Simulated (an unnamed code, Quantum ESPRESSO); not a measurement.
# The work function of Cd(0001), 6 layers, level by level, part 3 of 6

Wanted: work functions and the surface dipole of Cd(0001), 6 layers at several levels, with their cost.

Quantum ESPRESSO 7.5; plane-wave DFT, PBE, GBRV ultrasoft pseudopotentials; geometry and cross-check by the unnamed code with PAW datasets.

So far. Step 5 (Planar and running averages): Where the running mean is not flat inside, average.x's window, rounded to the grid, doesn't match the spacings there. Step 6 (Valence density): The density integrates to 72.000 electrons, as the 72 of the input ask.

## (7) Projections on atomic orbitals

projwfc.x splits the states by atom and orbital; the spilling says how much the atomic basis misses.

File pdos.in:

```
&projwfc
  prefix = 'scf'
  outdir = './out'
  filpdos = 'pdos'
  Emin = -3.048
  Emax = 8.952
  DeltaE = 0.1
  ngauss = 0
  degauss = 0.01
/
```

The run is started by

```sh
$ OMP_NUM_THREADS=1 mpirun -n 4 projwfc.x -in pdos.in > pdos.out
```

Output:

```text
[banner, memory and clock lines left out]
Program PROJWFC v.7.5 starts

          URL

     ./out/scf.save/

     IMPORTANT: XC functional enforced from input :
     Exchange-correlation= PBE
                           (   1   4   3   4   0   0   0)
     Any further DFT definition will be discarded
     Please, verify this is what you really want

     Check: negative core charge=   -0.000001

     negative rho (up, down):  1.340E-01 0.000E+00

     Gaussian broadening (read from input): ngauss,degauss=   0    0.010000

     Calling projwave ....
     one sub-group per band group will be used

     linear algebra parallelized on   4 procs

  Problem Sizes
  natomwfc =           54
  nx       =           27
  nbnd     =           43
  nkstot   =           19
  npwx     =         1706
  nkb      =          108

     Atomic states used for projection
     (read from pseudopotential files):

     state #   1: atom   1 (Cd ), wfc  1 (l=2 m= 1)
     state #   2: atom   1 (Cd ), wfc  1 (l=2 m= 2)
     state #   3: atom   1 (Cd ), wfc  1 (l=2 m= 3)
     state #   4: atom   1 (Cd ), wfc  1 (l=2 m= 4)
     state #   5: atom   1 (Cd ), wfc  1 (l=2 m= 5)
     state #   6: atom   1 (Cd ), wfc  2 (l=0 m= 1)
     state #   7: atom   1 (Cd ), wfc  3 (l=1 m= 1)
     state #   8: atom   1 (Cd ), wfc  3 (l=1 m= 2)
     state #   9: atom   1 (Cd ), wfc  3 (l=1 m= 3)
     state #  10: atom   2 (Cd ), wfc  1 (l=2 m= 1)
     state #  11: atom   2 (Cd ), wfc  1 (l=2 m= 2)
     state #  12: atom   2 (Cd ), wfc  1 (l=2 m= 3)
     state #  13: atom   2 (Cd ), wfc  1 (l=2 m= 4)
     state #  14: atom   2 (Cd ), wfc  1 (l=2 m= 5)
     state #  15: atom   2 (Cd ), wfc  2 (l=0 m= 1)
     state #  16: atom   2 (Cd ), wfc  3 (l=1 m= 1)
     state #  17: atom   2 (Cd ), wfc  3 (l=1 m= 2)
     state #  18: atom   2 (Cd ), wfc  3 (l=1 m= 3)
     state #  19: atom   3 (Cd ), wfc  1 (l=2 m= 1)
     state #  20: atom   3 (Cd ), wfc  1 (l=2 m= 2)
     state #  21: atom   3 (Cd ), wfc  1 (l=2 m= 3)
     state #  22: atom   3 (Cd ), wfc  1 (l=2 m= 4)
     state #  23: atom   3 (Cd ), wfc  1 (l=2 m= 5)
     state #  24: atom   3 (Cd ), wfc  2 (l=0 m= 1)
     state #  25: atom   3 (Cd ), wfc  3 (l=1 m= 1)
     state #  26: atom   3 (Cd ), wfc  3 (l=1 m= 2)
     state #  27: atom   3 (Cd ), wfc  3 (l=1 m= 3)
     state #  28: atom   4 (Cd ), wfc  1 (l=2 m= 1)
     state #  29: atom   4 (Cd ), wfc  1 (l=2 m= 2)
     state #  30: atom   4 (Cd ), wfc  1 (l=2 m= 3)
     state #  31: atom   4 (Cd ), wfc  1 (l=2 m= 4)
     state #  32: atom   4 (Cd ), wfc  1 (l=2 m= 5)
     state #  33: atom   4 (Cd ), wfc  2 (l=0 m= 1)
     state #  34: atom   4 (Cd ), wfc  3 (l=1 m= 1)
     state #  35: atom   4 (Cd ), wfc  3 (l=1 m= 2)
     state #  36: atom   4 (Cd ), wfc  3 (l=1 m= 3)
     state #  37: atom   5 (Cd ), wfc  1 (l=2 m= 1)
     state #  38: atom   5 (Cd ), wfc  1 (l=2 m= 2)
     state #  39: atom   5 (Cd ), wfc  1 (l=2 m= 3)
     state #  40: atom   5 (Cd ), wfc  1 (l=2 m= 4)
     state #  41: atom   5 (Cd ), wfc  1 (l=2 m= 5)
     state #  42: atom   5 (Cd ), wfc  2 (l=0 m= 1)
     state #  43: atom   5 (Cd ), wfc  3 (l=1 m= 1)
     state #  44: atom   5 (Cd ), wfc  3 (l=1 m= 2)
     state #  45: atom   5 (Cd ), wfc  3 (l=1 m= 3)
     state #  46: atom   6 (Cd ), wfc  1 (l=2 m= 1)
     state #  47: atom   6 (Cd ), wfc  1 (l=2 m= 2)
     state #  48: atom   6 (Cd ), wfc  1 (l=2 m= 3)
     state #  49: atom   6 (Cd ), wfc  1 (l=2 m= 4)
     state #  50: atom   6 (Cd ), wfc  1 (l=2 m= 5)
     state #  51: atom   6 (Cd ), wfc  2 (l=0 m= 1)
     state #  52: atom   6 (Cd ), wfc  3 (l=1 m= 1)
     state #  53: atom   6 (Cd ), wfc  3 (l=1 m= 2)
     state #  54: atom   6 (Cd ), wfc  3 (l=1 m= 3)

[... projections of each state ...]
Lowdin Charges:

     Atom #   1: total charge =  11.9850, s =  0.7532,
     Atom #   1: total charge =  11.9850, p =  1.3077, pz=  0.2764, px=  0.5156, py=  0.5156,
     Atom #   1: total charge =  11.9850, d =  9.9241, dz2=  1.9880, dxz=  1.9906, dyz=  1.9906, dx2-y2=  1.9774, dxy=  1.9774,
     Atom #   2: total charge =  11.9922, s =  0.7132,
     Atom #   2: total charge =  11.9922, p =  1.3625, pz=  0.3604, px=  0.5010, py=  0.5010,
     Atom #   2: total charge =  11.9922, d =  9.9165, dz2=  1.9831, dxz=  1.9889, dyz=  1.9889, dx2-y2=  1.9778, dxy=  1.9778,
     Atom #   3: total charge =  11.9870, s =  0.7066,
     Atom #   3: total charge =  11.9870, p =  1.3653, pz=  0.3725, px=  0.4964, py=  0.4964,
     Atom #   3: total charge =  11.9870, d =  9.9151, dz2=  1.9830, dxz=  1.9884, dyz=  1.9884, dx2-y2=  1.9776, dxy=  1.9776,
     Atom #   4: total charge =  11.9870, s =  0.7066,
     Atom #   4: total charge =  11.9870, p =  1.3653, pz=  0.3725, px=  0.4964, py=  0.4964,
     Atom #   4: total charge =  11.9870, d =  9.9151, dz2=  1.9830, dxz=  1.9884, dyz=  1.9884, dx2-y2=  1.9776, dxy=  1.9776,
     Atom #   5: total charge =  11.9922, s =  0.7132,
     Atom #   5: total charge =  11.9922, p =  1.3625, pz=  0.3604, px=  0.5010, py=  0.5010,
     Atom #   5: total charge =  11.9922, d =  9.9165, dz2=  1.9831, dxz=  1.9889, dyz=  1.9889, dx2-y2=  1.9778, dxy=  1.9778,
     Atom #   6: total charge =  11.9850, s =  0.7532,
     Atom #   6: total charge =  11.9850, p =  1.3077, pz=  0.2764, px=  0.5156, py=  0.5156,
     Atom #   6: total charge =  11.9850, d =  9.9241, dz2=  1.9880, dxz=  1.9906, dyz=  1.9906, dx2-y2=  1.9774, dxy=  1.9774,
     Spilling Parameter:   0.0010
```

Numbers from this step:

| Property | Result |
| --- | --- |
| spilling of the projection | 0.001 |

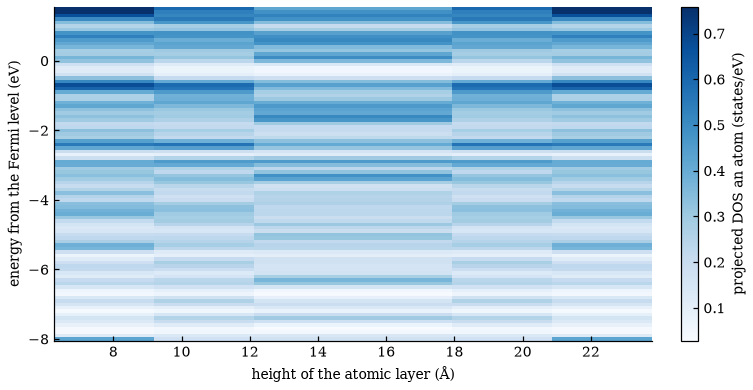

Projected DOS an atom over height of the atomic layer and energy from the Fermi level. Columns are the atomic layers from the bottom up.

The atomic orbitals miss 0.1 % of the occupied states; for empty states the projections can miss much more.

## (8) Ground state: open boundaries by the effective screening medium

Open boundaries by another road: assume_isolated = 'esm' with bc1, the slab centred on z = 0.

File esm.in:

```
&control
  prefix = 'esm'
  outdir = './out'
  pseudo_dir = './pseudo'
  calculation = 'scf'
  tprnfor = .true.
/
&system
  ibrav = 0
  nat = 6
  ntyp = 1
  ecutwfc = 40
  ecutrho = 200
  occupations = 'smearing'
  smearing = 'mv'
  degauss = 0.02
  assume_isolated = 'esm'
  esm_bc = 'bc1'
/
&electrons
  conv_thr = 1e-07
  mixing_beta = 0.4
  electron_maxstep = 120
  mixing_mode = 'local-TF'
/
ATOMIC_SPECIES
  Cd  112.4140  cd_pbe_v1.uspp.F.UPF
CELL_PARAMETERS angstrom
  2.98000000001292 0.00000000000000 0.00000000000000
  1.49000000000646 2.58075570328881 0.00000000000000
  0.00000000000000 0.00000000000000 30.05070000000000
ATOMIC_POSITIONS crystal
  Cd  0.666666666667 0.666666666667 -0.242658684949
  Cd  -0.000000000000 0.000000000000 -0.145532347263
  Cd  0.666666666667 0.666666666667 -0.046756642266
  Cd  0.000000000000 0.000000000000 0.046756653534
  Cd  0.666666666667 0.666666666667 0.145532358610
  Cd  -0.000000000000 0.000000000000 0.242658684949
K_POINTS automatic
  12 12 1 0 0 0
```

The run is started by

```sh
$ OMP_NUM_THREADS=1 mpirun -n 4 pw.x -nk 4 -in esm.in > esm.out
```

Output:

```text
[banner, memory and clock lines left out]
Program PWSCF v.7.5 starts
[citation notice left out]

[...]
Message from routine setup:
[...]
bravais-lattice index     =            0
     lattice parameter (alat)  =       5.6314  a.u.
     unit-cell volume          =    1559.6040 (a.u.)^3
     number of atoms/cell      =            6
     number of atomic types    =            1
     number of electrons       =        72.00
     number of Kohn-Sham states=           43
     kinetic-energy cutoff     =      40.0000  Ry
     charge density cutoff     =     200.0000  Ry
     scf convergence threshold =      1.0E-07
     mixing beta               =       0.4000
     number of iterations used =            8  local-TF  mixing
     Exchange-correlation= SLA  PW   PBE  PBE
                           (   1   4   3   4   0   0   0)

     Effective Screening Medium Method
     Boundary Conditions: Vacuum-Slab-Vacuum
     total charge in unit cell        =   0.0000
     grid points for fit at edges     =        4

[...]
PseudoPot. # 1 for Cd read from file:
     ./pseudo/cd_pbe_v1.uspp.F.UPF
     Pseudo is Ultrasoft + core correction, Zval = 12.0
     Generated by new atomic code, or converted to UPF format
     Using radial grid of  889 points,  6 beta functions with:
                l(1) =   0
                l(2) =   0
                l(3) =   1
                l(4) =   1
                l(5) =   2
                l(6) =   2
     Q(r) pseudized with  6 coefficients,  rinner =    1.000   1.000   1.000
                                                       1.000   1.000

     atomic species   valence    mass     pseudopotential
     Cd               12.00   112.41400     Cd( 1.00)

     12 Sym. Ops., with inversion, found ( 6 have fractional translation)

[...]
number of k points=    19  Marzari-Vanderbilt smearing, width (Ry)=  0.0200
[...]
Dense  grid:    74607 G-vectors     FFT dimensions: (  27,  27, 256)

     Smooth grid:    53437 G-vectors     FFT dimensions: (  24,  24, 240)

     Check: negative core charge=   -0.000001

     Initial potential from superposition of free atoms

     starting charge      68.9998, renormalised to      72.0000

     negative rho (up, down):  1.373E-01 0.000E+00
     Starting wfcs are   54 randomized atomic wfcs

     Self-consistent Calculation

     iteration #  1     ecut=    40.00 Ry     beta= 0.40
     Davidson diagonalization with overlap
     c_bands:  1 eigenvalues not converged
     ethr =  1.00E-02,  avg # of iterations =  5.1

     Threshold (ethr) on eigenvalues was too large:
     Diagonalizing with lowered threshold

     Davidson diagonalization with overlap
     c_bands:  4 eigenvalues not converged
     ethr =  7.58E-04,  avg # of iterations =  7.1

     negative rho (up, down):  1.344E-01 0.000E+00

     total energy              =    -688.40292383 Ry
     estimated scf accuracy    <       0.71588777 Ry

     iteration #  2     ecut=    40.00 Ry     beta= 0.40
[...]
negative rho (up, down):  1.413E-01 0.000E+00

[...]
total energy              =    -688.17802497 Ry
     estimated scf accuracy    <       0.38919669 Ry

     iteration #  3     ecut=    40.00 Ry     beta= 0.40
[...]
negative rho (up, down):  1.546E-01 0.000E+00

[...]
total energy              =    -688.29851641 Ry
     estimated scf accuracy    <       0.03262247 Ry

     iteration #  4     ecut=    40.00 Ry     beta= 0.40
[...]
c_bands:  3 eigenvalues not converged
     c_bands:  3 eigenvalues not converged
     c_bands:  4 eigenvalues not converged
     c_bands:  5 eigenvalues not converged
     c_bands:  1 eigenvalues not converged
[...]
negative rho (up, down):  1.599E-01 0.000E+00

[...]
total energy              =    -688.31948553 Ry
     estimated scf accuracy    <       0.01368323 Ry

     iteration #  5     ecut=    40.00 Ry     beta= 0.40
[...]
c_bands:  2 eigenvalues not converged
     c_bands:  1 eigenvalues not converged
[...]
negative rho (up, down):  1.548E-01 0.000E+00

[...]
total energy              =    -688.32612784 Ry
     estimated scf accuracy    <       0.00479953 Ry

     iteration #  6     ecut=    40.00 Ry     beta= 0.40
[...]
negative rho (up, down):  1.417E-01 0.000E+00

[...]
total energy              =    -688.32060930 Ry
     estimated scf accuracy    <       0.01234401 Ry

[...]
iteration # 15     ecut=    40.00 Ry     beta= 0.40
[...]
negative rho (up, down):  1.340E-01 0.000E+00

[...]
total energy              =    -688.33246092 Ry
     estimated scf accuracy    <       0.00000011 Ry

     iteration # 16     ecut=    40.00 Ry     beta= 0.40
[...]
negative rho (up, down):  1.341E-01 0.000E+00

[...]
total energy              =    -688.33250012 Ry
     estimated scf accuracy    <       0.00000101 Ry

     iteration # 17     ecut=    40.00 Ry     beta= 0.40
[...]
negative rho (up, down):  1.341E-01 0.000E+00

[...]
total energy              =    -688.33249489 Ry
     estimated scf accuracy    <       0.00000011 Ry

     iteration # 18     ecut=    40.00 Ry     beta= 0.40
[...]
negative rho (up, down):  1.341E-01 0.000E+00

[...]
End of self-consistent calculation

          k = 0.0000 0.0000 0.0000 (  6703 PWs)   bands (ev):

   -13.7139 -13.6025 -13.5411 -13.5201 -13.4058 -13.4050 -13.1306 -13.1306
   -13.1067 -13.1067 -13.0088 -13.0088 -13.0081 -13.0081 -12.8906 -12.8906
   -12.8906 -12.8906 -12.5527 -12.5527 -12.4442 -12.4442 -12.4118 -12.3832
   -12.3832 -12.3669 -12.3669 -12.2554 -12.2554 -12.2551 -12.2551 -11.8871
   -11.3584 -10.3536  -9.3309  -8.0480  -6.2639  -4.6620  -2.9989  -1.2503
    -0.6873   0.2037   0.3246

          k = 0.0000 0.0962 0.0000 (  6679 PWs)   bands (ev):

   -13.6430 -13.5313 -13.4704 -13.4513 -13.3363 -13.3360 -13.1568 -13.1319
   -13.0680 -13.0454 -13.0350 -13.0335 -12.9469 -12.9461 -12.9163 -12.9162
   -12.8289 -12.8289 -12.6220 -12.5704 -12.5473 -12.4612 -12.4558 -12.4490
   -12.3952 -12.3737 -12.3509 -12.3404 -12.2622 -12.2616 -12.2227 -11.7090
   -11.1746 -10.1786  -9.1665  -7.9153  -6.0248  -4.4672  -2.8192  -1.0902
    -0.5283   0.3685   0.4843

[...]
the Fermi energy is    -3.7840 ev

!    total energy              =    -688.33250024 Ry
     estimated scf accuracy    <       0.00000002 Ry
     smearing contrib. (-TS)   =      -0.00090171 Ry
     internal energy E=F+TS    =    -688.33159852 Ry

     The total energy is F=E-TS. E is the sum of the following terms:
     one-electron contribution =   25717.73752635 Ry
     hartree contribution      =  -12826.26180097 Ry
     xc contribution           =    -236.15436597 Ry
     ewald contribution        =  -13343.65295793 Ry

     convergence has been achieved in  18 iterations

     negative rho (up, down):  1.341E-01 0.000E+00

     Forces acting on atoms (cartesian axes, Ry/au):

     atom    1 type  1   force =    -0.00000000    0.00000000   -0.00033197
     atom    2 type  1   force =    -0.00000000   -0.00000000   -0.00029200
     atom    3 type  1   force =     0.00000000    0.00000000   -0.00510818
     atom    4 type  1   force =    -0.00000000   -0.00000000    0.00510818
     atom    5 type  1   force =     0.00000000    0.00000000    0.00029200
     atom    6 type  1   force =     0.00000000    0.00000000    0.00033197

     Total force =     0.007251     Total SCF correction =     0.000127

[...]
```

This step gave:

```
Fermi energy                                                   : -3.784 eV
vacuum line at the lower end of the cell, over the Fermi level : 3.784 eV
vacuum line at the upper end of the cell, over the Fermi level : 3.784 eV
```

The potential energy, planar mean oscillates, so the rows of the table below give means over windows of 2.94 Å about each position, cut where the curve ends. Its maxima inside the range that stand out by 2 % of the span (Å: eV): -5.9: 1.48, -2.9: 1.58, 0.0: 1.06, 2.9: 1.58, 5.9: 1.48. Its minima: -7.3: -14.0, -4.3: -14.1, -1.4: -14.2, 1.4: -14.2, 4.3: -14.1, 7.3: -14.0.

Electrostatic potential energy of an electron; zero at the Fermi level. Potential energy, planar mean against z; means over each step:

| z (Å) | potential energy, planar mean (eV) |
| --- | --- |
| -13.56 | 3.78 |
| -10.62 | 3.71 |
| -7.68 | -5.10 |
| -4.74 | -5.54 |
| -1.80 | -5.60 |
| 1.14 | -5.74 |
| 4.08 | -5.51 |
| 7.02 | -5.43 |
| 9.96 | 3.44 |
| 12.90 | 3.78 |

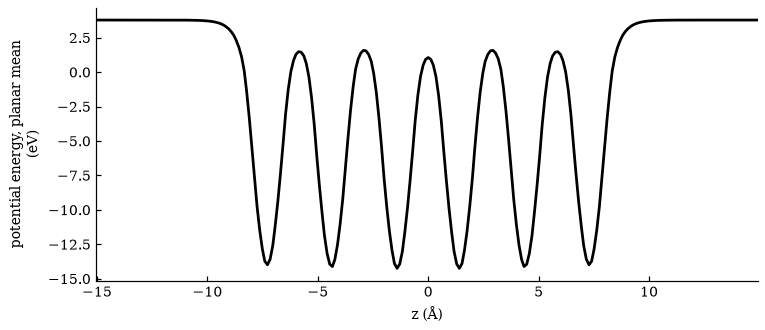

Potential energy, planar mean, plotted against z.

The vacuum levels are read from the outermost 0.7 Å of the cell on either side.

The run needed 18 iterations to bring the estimated error under 1e-07 Ry; the largest force on any atom, held or free, is 0.13 eV/Å.

The upper level is 3.784 eV against 3.786 eV from the periodic run.

(Part 3 of 6 ends here.)

[Logs are printed without paths, hosts, clocks, repeated set-up lines and the standing remarks that a program may print on its own settings, such as how far it seeks lower states.]

[Hosts, paths, dates, database ids (printed as entryN), source tags and the programs' standing remarks are cut or masked in the printed files.]

[Maps of the electrostatic potential energy from the unnamed code leave out the sawtooth potential of an applied field or a dipole correction, so their vacuum need not be flat; planar profiles and work functions include it.]
